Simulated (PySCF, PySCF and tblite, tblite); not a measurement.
# C5H6F3NO: a path driven as rotation about a bond, and NMR exchange, part 2 of 2

PySCF and tblite. Atoms count from 0.

## Step 10: Kinetics and line shapes

What the job is given:

```
{"job": {"smiles": "C=CN(C)C(=O)C(F)(F)F", "charge": 0, "mult": 1, "motion": "rotation", "what": "enamine", "atoms": [1, 2], "drives": [{"terms": [["t", [0, 1, 2, 3], 0.25], ["t", [0, 1, 2, 4], 0.25], ["t", [12, 1, 2, 3], 0.25], ["t", [12, 1, 2, 4], 0.25]], "by": 180, "n": 12}], "flip": [1, 2], "study": "path", "level": {"kind": "nmr", "xc": "PBE0", "basis": "pcSseg-1", "solvent": "chloroform"}, "fields": [270, 700, 900], "first": 0, "seed": 502, "kind": "path"}, "charge": 0, "multiplicity": 1}
C      2.181475    -0.689136    -0.131553
C      0.862412    -0.723953    -0.005008
N      0.029713     0.394814    -0.044343
C      0.643098     1.696898    -0.236676
C     -1.314426     0.371352     0.082405
O     -2.027331     1.348322     0.046592
C     -1.983743    -1.016411     0.288804
F     -1.761047    -1.861387    -0.734283
F     -1.563342    -1.638857     1.405120
F     -3.299504    -0.876982     0.395980
H      2.740279    -1.605310    -0.087854
H      2.749681     0.210156    -0.278717
H      0.370994    -1.670844     0.140221
H      1.174940     1.719884    -1.187429
H     -0.146226     2.445511    -0.243303
H      1.335432     1.904887     0.578633
```

Log:

```text
stationary points (kcal/mol above the start)
  n  kind          group   xTB      DFT    lowest mode
  0  minimum      Cs       0.00     0.00      40.9
  1  saddle       C1       3.46     5.53     -78.0
  2  minimum      C1       2.63     4.80      52.3

GFN2-xTB energies: T/K, barrier G, reaction G (kcal/mol), k forward, k back (1/s)
 150.00     2.72     2.08   6.78e+08    3.6e+11
 200.00     2.75     2.03   8.21e+09   6.75e+11
 250.00     2.79     1.98   3.77e+10   1.01e+12
 298.15     2.84     1.92   1.02e+11   1.32e+12
 350.00     2.91     1.87   2.22e+11   1.63e+12
 400.00     2.99     1.82   3.89e+11   1.92e+12
 500.00     3.17     1.72   8.61e+11   2.43e+12

PBE0/pcSseg-1 + D3(BJ), IEF-PCM chloroform energies: T/K, barrier G, reaction G (kcal/mol), k forward, k back (1/s)
 150.00     4.80     4.25    6.4e+05   4.96e+11
 200.00     4.83     4.20   4.42e+07   8.59e+11
 250.00     4.87     4.15   5.77e+08   1.22e+12
 298.15     4.92     4.10   3.07e+09   1.55e+12
 350.00     4.99     4.04   1.12e+10   1.87e+12
 400.00     5.06     3.99   2.85e+10   2.16e+12
 500.00     5.24     3.89   1.06e+11   2.68e+12
```

Barriers by level (kcal/mol; entropies in cal/(mol K)). Zero-point and thermal terms come from xTB in every row. ΔG‡ leaves symmetry out; the rate counts equivalent paths (a factor of 2); effective ΔG‡, where given, is the barrier that would give that rate by Eyring's equation alone:

| level | ΔE‡ | with zero-point | ΔH‡ | ΔS‡ | ΔG‡ (298 K) | ΔE of reaction | k at 298 K (1/s) | effective ΔG‡ |
| --- | --- | --- | --- | --- | --- | --- | --- | --- |
| GFN2-xTB | 3.46 | 2.67 | 2.44 | -1.3 | 2.84 | 2.63 | 1e+11 | 2.43 |
| PBE0/pcSseg-1 + D3(BJ), IEF-PCM chloroform | 5.53 | 4.75 | 4.52 | -1.3 | 4.92 | 4.80 | 3.1e+09 | 4.51 |

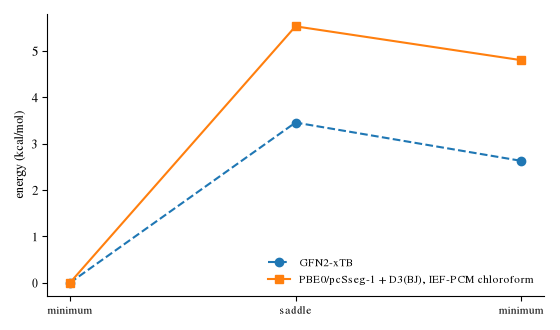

The xTB stationary points, at both levels.

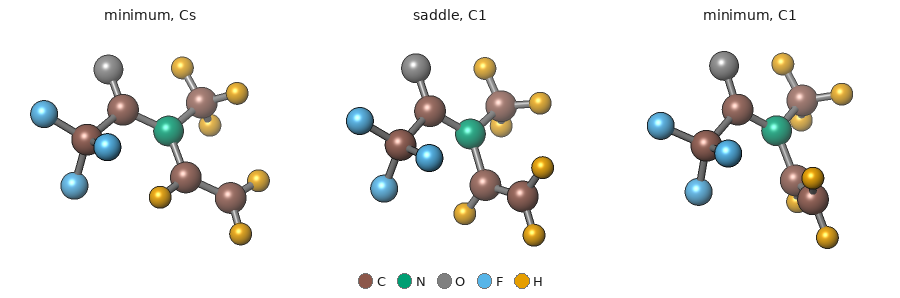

The stationary points in order.

Sites that the driver pairs across this motion, and where their lines would merge (no couplings; faster rotations or exchange between molecules can average them sooner):

| nucleus | sites: shielding (ppm) | proton frequency (MHz) | spread (Hz) | coalescence (K) | lines at 298 K |
| --- | --- | --- | --- | --- | --- |
| 13C | C0: 84.7; C0 (end): 63.6 | 900 | 4766 | not given | – |
| 19F | F7, F8, F9: 253.1; F7, F8, F9 (end): 248.4 | 900 | 4012 | not given | – |
| 17O | O5: -76.1; O5 (end): -50.8 | 900 | 3085 | not given | – |
| 13C | C3: 156.5; C3 (end): 151.8 | 900 | 1083 | not given | – |
| 1H | H12: 24.21; H12 (end): 25.21 | 900 | 907 | not given | – |
| 13C | C1: 47.8; C1 (end): 44.0 | 900 | 860 | not given | – |
| 15N | N2: 103.2; N2 (end): 112.3 | 900 | 831 | not given | – |
| 1H | H11: 26.74; H11 (end): 25.83 | 900 | 817 | not given | – |

A dash: the driver gave no coalescence for this row (it judged the minor form too scarce).

Rows that set an atom against itself at the end compare its shielding in the two forms.

Lines of quadrupolar nuclei are broad, so their coalescence could hardly be seen.

## Step 11: Shieldings, start: PBE0/6-31G*

What the job is given:

```
{"job": {"kind": "nmr", "xc": "PBE0", "basis": "6-31G*", "pop": false}, "charge": 0, "multiplicity": 1}
C      2.181475    -0.689136    -0.131553
C      0.862412    -0.723953    -0.005008
N      0.029713     0.394814    -0.044343
C      0.643098     1.696898    -0.236676
C     -1.314426     0.371352     0.082405
O     -2.027331     1.348322     0.046592
C     -1.983743    -1.016411     0.288804
F     -1.761047    -1.861387    -0.734283
F     -1.563342    -1.638857     1.405120
F     -3.299504    -0.876982     0.395980
H      2.740279    -1.605310    -0.087854
H      2.749681     0.210156    -0.278717
H      0.370994    -1.670844     0.140221
H      1.174940     1.719884    -1.187429
H     -0.146226     2.445511    -0.243303
H      1.335432     1.904887     0.578633
```

Log:

```text
coarse grid: 14560 points
cycle   1  E = -622.7125785369  dE =  1.873e+00  |g| = 1.258e+00  |ddm| = 4.034e+00
cycle   2  E = -621.7017291907  dE =  1.011e+00  |g| = 2.637e+00  |ddm| = 2.963e+00
cycle   3  E = -622.9896755681  dE = -1.288e+00  |g| = 3.499e-01  |ddm| = 2.332e+00
cycle   4  E = -623.0104396251  dE = -2.076e-02  |g| = 1.515e-01  |ddm| = 4.043e-01
cycle   5  E = -623.0146607240  dE = -4.221e-03  |g| = 2.913e-02  |ddm| = 1.281e-01
cycle   6  E = -623.0148470511  dE = -1.863e-04  |g| = 8.545e-03  |ddm| = 2.919e-02
cycle   7  E = -623.0148609105  dE = -1.386e-05  |g| = 2.424e-03  |ddm| = 6.474e-03
cycle   8  E = -623.0148620275  dE = -1.117e-06  |g| = 6.516e-04  |ddm| = 2.458e-03
final grid: 145288 points
cycle   9  E = -622.9733757657  dE = -4.029e-05  |g| = 1.223e-02  |ddm| = 3.156e-02
cycle  10  E = -622.9733012737  dE =  7.449e-05  |g| = 2.295e-02  |ddm| = 2.793e-02
cycle  11  E = -622.9734062251  dE = -1.050e-04  |g| = 3.154e-03  |ddm| = 1.978e-02
cycle  12  E = -622.9734082386  dE = -2.014e-06  |g| = 4.004e-04  |ddm| = 2.514e-03
cycle  13  E = -622.9734082647  dE = -2.610e-08  |g| = 1.615e-04  |ddm| = 4.417e-04
cycle  14  E = -622.9734082701  dE = -5.341e-09  |g| = 5.970e-05  |ddm| = 1.855e-04
cycle  15  E = -622.9734082709  dE = -7.908e-10  |g| = 1.667e-05  |ddm| = 5.937e-05
converged SCF energy = -622.9734082709

GIAO shielding tensors (ppm)
atom      isotropic    diamagn.    paramagn.     s11        s22        s33       span
  0 C      104.585     259.193    -154.608     27.491    103.266    182.997    155.506
  1 C       70.051     254.757    -184.706    -26.844     85.639    151.357    178.201
  2 N      130.596     326.796    -196.199     51.450    148.384    191.955    140.505
  3 C      167.649     249.476     -81.827    144.597    167.404    190.945     46.348
  4 C       47.392     249.682    -202.291    -32.699     79.050     95.824    128.523
  5 O      -58.217     395.476    -453.693   -368.088   -160.512    353.948    722.036
  6 C       76.585     245.951    -169.366     63.353     70.328     96.074     32.720
  7 F      270.158     475.668    -205.510    193.478    271.212    345.785    152.307
  8 F      270.157     475.673    -205.516    193.470    271.198    345.802    152.332
  9 F      279.736     465.153    -185.417    214.135    278.602    346.470    132.335
 10 H       27.982      30.131      -2.148     25.944     26.836     31.167      5.224
 11 H       27.898      32.704      -4.806     25.325     25.905     32.463      7.138
 12 H       25.037      31.900      -6.864     20.862     22.786     31.461     10.599
 13 H       29.932      31.028      -1.095     25.961     27.729     36.107     10.146
 14 H       27.738      30.566      -2.828     22.043     29.014     32.156     10.113
 15 H       29.935      31.021      -1.086     25.964     27.719     36.121     10.157
```

It took 22 s on 1 thread of Arm Neoverse V1, shared host; peak memory 0.77 GiB.

Key values: HOMO -6.90 eV, LUMO -0.66 eV; dipole 3.33 D.

## Step 12: Single-point energy, saddle of leg 1: PBE0/6-31G*

What the job is given:

```
{"job": {"kind": "sp", "xc": "PBE0", "basis": "6-31G*", "pop": false}, "charge": 0, "multiplicity": 1}
C      1.801683    -0.974769     0.389236
C      0.871822    -0.619527    -0.474631
N      0.021978     0.503082    -0.260364
C      0.582814     1.801188    -0.582374
C     -1.240641     0.427805     0.179608
O     -1.989665     1.360888     0.348135
C     -1.714858    -1.018404     0.494385
F     -1.613616    -1.835178    -0.570241
F     -0.995105    -1.584491     1.479795
F     -2.985926    -1.034827     0.878589
H      2.450452    -1.808973     0.194558
H      1.936510    -0.456756     1.323734
H      0.719979    -1.137991    -1.413661
H      0.877983     1.827747    -1.632169
H     -0.179568     2.554839    -0.395144
H      1.456159     1.995366     0.040545
```

Log:

```text
coarse grid: 14560 points
cycle   1  E = -622.7121627145  dE =  1.840e+00  |g| = 1.239e+00  |ddm| = 4.005e+00
cycle   2  E = -621.7270330646  dE =  9.851e-01  |g| = 2.595e+00  |ddm| = 2.954e+00
cycle   3  E = -622.9780969290  dE = -1.251e+00  |g| = 3.575e-01  |ddm| = 2.348e+00
cycle   4  E = -622.9999252520  dE = -2.183e-02  |g| = 1.484e-01  |ddm| = 4.066e-01
cycle   5  E = -623.0038959952  dE = -3.971e-03  |g| = 3.463e-02  |ddm| = 1.273e-01
cycle   6  E = -623.0041455021  dE = -2.495e-04  |g| = 1.082e-02  |ddm| = 3.267e-02
cycle   7  E = -623.0041690853  dE = -2.358e-05  |g| = 3.275e-03  |ddm| = 9.640e-03
cycle   8  E = -623.0041711863  dE = -2.101e-06  |g| = 1.023e-03  |ddm| = 3.325e-03
final grid: 145288 points
cycle   9  E = -622.9626612584  dE = -2.643e-05  |g| = 1.228e-02  |ddm| = 2.659e-02
cycle  10  E = -622.9625817688  dE =  7.949e-05  |g| = 2.352e-02  |ddm| = 2.844e-02
cycle  11  E = -622.9626911297  dE = -1.094e-04  |g| = 3.147e-03  |ddm| = 2.031e-02
cycle  12  E = -622.9626931317  dE = -2.002e-06  |g| = 3.662e-04  |ddm| = 2.485e-03
cycle  13  E = -622.9626931530  dE = -2.137e-08  |g| = 1.515e-04  |ddm| = 3.737e-04
cycle  14  E = -622.9626931576  dE = -4.549e-09  |g| = 4.610e-05  |ddm| = 1.478e-04
cycle  15  E = -622.9626931580  dE = -4.470e-10  |g| = 1.513e-05  |ddm| = 4.581e-05
converged SCF energy = -622.9626931580
```

Wall time 11 s (1 thread of Arm Neoverse V1, shared host); peak memory 0.61 GiB.

In short: HOMO -7.48 eV, LUMO -0.29 eV; dipole 4.21 D.

## Step 13: Shieldings, end: PBE0/6-31G*

What the job is given:

```
{"job": {"kind": "nmr", "xc": "PBE0", "basis": "6-31G*", "pop": false}, "charge": 0, "multiplicity": 1}
C      1.556984    -1.230457     0.414774
C      1.020426    -0.468208    -0.519974
N      0.083302     0.560794    -0.281768
C      0.479370     1.873851    -0.758342
C     -1.111550     0.437217     0.318616
O     -1.856717     1.353624     0.578601
C     -1.579511    -1.013934     0.625504
F     -1.296049    -1.880284    -0.363114
F     -1.041541    -1.514500     1.748861
F     -2.900003    -1.037478     0.787077
H      2.273305    -1.988191     0.154714
H      1.296971    -1.145232     1.455291
H      1.321471    -0.539412    -1.558326
H      0.698703     1.827700    -1.825691
H     -0.341426     2.565367    -0.579612
H      1.366694     2.213787    -0.223283
```

Log:

```text
coarse grid: 14560 points
cycle   1  E = -622.7128175653  dE =  1.851e+00  |g| = 1.241e+00  |ddm| = 3.995e+00
cycle   2  E = -621.7362317506  dE =  9.766e-01  |g| = 2.585e+00  |ddm| = 2.931e+00
cycle   3  E = -622.9804628273  dE = -1.244e+00  |g| = 3.589e-01  |ddm| = 2.324e+00
cycle   4  E = -623.0027947931  dE = -2.233e-02  |g| = 1.448e-01  |ddm| = 4.054e-01
cycle   5  E = -623.0065472694  dE = -3.752e-03  |g| = 3.393e-02  |ddm| = 1.249e-01
cycle   6  E = -623.0067865302  dE = -2.393e-04  |g| = 1.101e-02  |ddm| = 3.308e-02
cycle   7  E = -623.0068113758  dE = -2.485e-05  |g| = 3.456e-03  |ddm| = 1.021e-02
cycle   8  E = -623.0068138595  dE = -2.484e-06  |g| = 9.657e-04  |ddm| = 3.468e-03
final grid: 145288 points
cycle   9  E = -622.9643672666  dE = -2.768e-05  |g| = 1.230e-02  |ddm| = 2.821e-02
cycle  10  E = -622.9642840070  dE =  8.326e-05  |g| = 2.389e-02  |ddm| = 2.920e-02
cycle  11  E = -622.9643980433  dE = -1.140e-04  |g| = 2.968e-03  |ddm| = 2.069e-02
cycle  12  E = -622.9643998615  dE = -1.818e-06  |g| = 3.683e-04  |ddm| = 2.339e-03
cycle  13  E = -622.9643998817  dE = -2.015e-08  |g| = 1.623e-04  |ddm| = 3.756e-04
cycle  14  E = -622.9643998869  dE = -5.237e-09  |g| = 5.244e-05  |ddm| = 1.653e-04
cycle  15  E = -622.9643998875  dE = -5.957e-10  |g| = 1.561e-05  |ddm| = 5.135e-05
converged SCF energy = -622.9643998875

GIAO shielding tensors (ppm)
atom      isotropic    diamagn.    paramagn.     s11        s22        s33       span
  0 C       84.736     259.091    -174.355    -12.585     91.811    174.984    187.569
  1 C       67.502     253.641    -186.139    -34.555     96.145    140.917    175.472
  2 N      140.838     326.860    -186.022     61.212    167.828    193.475    132.264
  3 C      163.502     247.766     -84.264    140.346    155.887    194.274     53.927
  4 C       47.564     250.155    -202.591    -33.995     80.035     96.653    130.648
  5 O      -37.865     395.925    -433.790   -313.251   -155.481    355.137    668.388
  6 C       76.670     244.992    -168.322     62.914     71.773     95.323     32.408
  7 F      270.143     476.712    -206.570    201.733    275.134    333.562    131.829
  8 F      258.659     474.538    -215.879    170.610    264.946    340.420    169.811
  9 F      280.253     466.273    -186.020    211.445    279.993    349.319    137.874
 10 H       27.133      29.795      -2.663     24.620     26.852     29.925      5.305
 11 H       26.833      32.945      -6.111     22.475     26.956     31.068      8.592
 12 H       26.158      30.780      -4.622     24.027     26.413     28.033      4.006
 13 H       30.030      29.729       0.300     25.528     28.435     36.126     10.598
 14 H       28.005      29.834      -1.828     22.961     28.409     32.646      9.685
 15 H       30.018      29.577       0.440     25.292     28.329     36.432     11.139
```

Wall time 22 s (1 thread of Arm Neoverse V1, shared host); peak memory 0.77 GiB.

Key values: HOMO -7.21 eV, LUMO -0.38 eV; dipole 4.02 D.

## Step 14: Second level: PBE0/6-31G* + D3(BJ)

What the job is given:

```
{"job": {"smiles": "C=CN(C)C(=O)C(F)(F)F", "charge": 0, "mult": 1, "motion": "rotation", "what": "enamine", "atoms": [1, 2], "drives": [{"terms": [["t", [0, 1, 2, 3], 0.25], ["t", [0, 1, 2, 4], 0.25], ["t", [12, 1, 2, 3], 0.25], ["t", [12, 1, 2, 4], 0.25]], "by": 180, "n": 12}], "flip": [1, 2], "study": "path", "level": {"kind": "nmr", "xc": "PBE0", "basis": "6-31G*", "wide": true}, "fields": [270, 700, 900], "first": 0, "seed": 502, "kind": "pathvar"}, "charge": 0, "multiplicity": 1}
C      2.181475    -0.689136    -0.131553
C      0.862412    -0.723953    -0.005008
N      0.029713     0.394814    -0.044343
C      0.643098     1.696898    -0.236676
C     -1.314426     0.371352     0.082405
O     -2.027331     1.348322     0.046592
C     -1.983743    -1.016411     0.288804
F     -1.761047    -1.861387    -0.734283
F     -1.563342    -1.638857     1.405120
F     -3.299504    -0.876982     0.395980
H      2.740279    -1.605310    -0.087854
H      2.749681     0.210156    -0.278717
H      0.370994    -1.670844     0.140221
H      1.174940     1.719884    -1.187429
H     -0.146226     2.445511    -0.243303
H      1.335432     1.904887     0.578633
```

Log:

```text
stationary points (kcal/mol above the start)
  n  kind          group   xTB      DFT    lowest mode
  0  minimum      Cs       0.00     0.00      40.9
  1  saddle       C1       3.46     6.58     -78.0
  2  minimum      C1       2.63     5.47      52.3

GFN2-xTB energies: T/K, barrier G, reaction G (kcal/mol), k forward, k back (1/s)
 150.00     2.72     2.08   6.78e+08    3.6e+11
 200.00     2.75     2.03   8.21e+09   6.75e+11
 250.00     2.79     1.98   3.77e+10   1.01e+12
 298.15     2.84     1.92   1.02e+11   1.32e+12
 350.00     2.91     1.87   2.22e+11   1.63e+12
 400.00     2.99     1.82   3.89e+11   1.92e+12
 500.00     3.17     1.72   8.61e+11   2.43e+12

PBE0/pcSseg-1 + D3(BJ), IEF-PCM chloroform energies: T/K, barrier G, reaction G (kcal/mol), k forward, k back (1/s)
 150.00     4.80     4.25    6.4e+05   4.96e+11
 200.00     4.83     4.20   4.42e+07   8.59e+11
 250.00     4.87     4.15   5.77e+08   1.22e+12
 298.15     4.92     4.10   3.07e+09   1.55e+12
 350.00     4.99     4.04   1.12e+10   1.87e+12
 400.00     5.06     3.99   2.85e+10   2.16e+12
 500.00     5.24     3.89   1.06e+11   2.68e+12

PBE0/6-31G* + D3(BJ) energies: T/K, barrier G, reaction G (kcal/mol), k forward, k back (1/s)
 150.00     5.84     4.92   1.94e+04   1.43e+11
 200.00     5.87     4.87   3.22e+06   3.38e+11
 250.00     5.91     4.82   7.09e+07   5.78e+11
 298.15     5.96     4.77   5.29e+08   8.27e+11
 350.00     6.03     4.71    2.5e+09    1.1e+12
 400.00     6.11     4.66   7.69e+09   1.36e+12
 500.00     6.28     4.56   3.73e+10   1.84e+12
```

Barriers by level (kcal/mol; entropies in cal/(mol K)). Zero-point and thermal terms come from xTB in every row. ΔG‡ leaves symmetry out; the rate counts equivalent paths (a factor of 2); effective ΔG‡, where given, is the barrier that would give that rate by Eyring's equation alone:

| level | ΔE‡ | with zero-point | ΔH‡ | ΔS‡ | ΔG‡ (298 K) | ΔE of reaction | k at 298 K (1/s) | effective ΔG‡ |
| --- | --- | --- | --- | --- | --- | --- | --- | --- |
| GFN2-xTB | 3.46 | 2.67 | 2.44 | -1.3 | 2.84 | 2.63 | 1e+11 | 2.43 |
| PBE0/pcSseg-1 + D3(BJ), IEF-PCM chloroform | 5.53 | 4.75 | 4.52 | -1.3 | 4.92 | 4.80 | 3.1e+09 | 4.51 |
| PBE0/6-31G* + D3(BJ) | 6.58 | 5.79 | 5.56 | -1.3 | 5.96 | 5.47 | 5.3e+08 | 5.55 |

## Step 15: Summary of results

This closing draws on all 2 parts.

```
                                            quantity                             value
barrier (PBE0/pcSseg-1 + D3(BJ), IEF-PCM chloroform)  ΔE‡ 5.5, ΔG‡(298 K) 4.9 kcal/mol
                                  barrier (GFN2-xTB)                  ΔE‡ 3.5 kcal/mol
                                       rate at 298 K                       3.1e+09 s⁻¹
                                     end of the path       4.8 kcal/mol from the start
```

In words: The barrier is 5.5 kcal/mol at the DFT level (xTB: 3.5); with thermal terms and the count of paths the DFT value gives a rate of 3.1e+09 s⁻¹ at 298 K. An error of 1.4 kcal/mol changes that rate tenfold. PBE0/6-31G* + D3(BJ) moves the barrier from 5.5 to 6.6 kcal/mol.
